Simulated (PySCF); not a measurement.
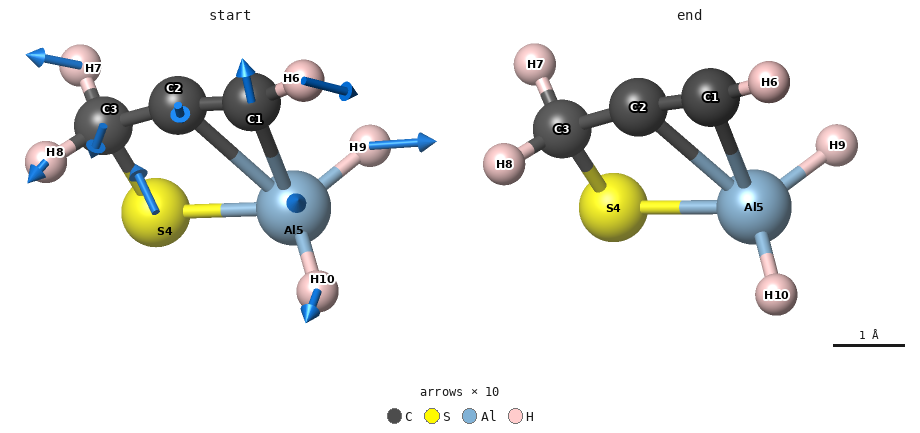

The structure of C3H5AlS before (left) and after (right) a relaxation, at one scale. The blue arrows give the displacements, 10 times their true length.

The picture is a ball-and-stick view, seen from a free direction.

The start comes from GFN2-xTB. Its atoms were then displaced at random by about 0.01 Å.

These are results of PBE0-D3(BJ)/def2-SVP geometry optimisation, gas phase in PySCF 2.14.0, density-fitted response routines, not measurements. 

**What changed between the two?**

The energy falls by 23.7 kJ/mol in 10 geometry steps. The atom that moves furthest after the best rigid fit is H6 (0.10 Å). Largest moves by element: H 0.10 Å, S 0.09 Å, C 0.07 Å, Al 0.06 Å. Some distances before and after: S4–Al5 2.203 → 2.285 Å, C3–S4 1.924 → 1.845 Å, Al5–H9 1.521 → 1.590 Å, C2–Al5 2.491 → 2.427 Å. Among the angles between lasting bonds that change: C2–C1–H6 159.5° → 172.3°, Al5–C1–H6 120.2° → 111.5°, C1–C2–C3 165.5° → 170.4°.

The PBE0-D3(BJ)/def2-SVP geometry optimisation behind this (10 atoms in its input) needed 44 s of wall time on one thread of Arm Neoverse V1, with a peak memory of 0.42 GiB. The host was shared, so the time is rough.
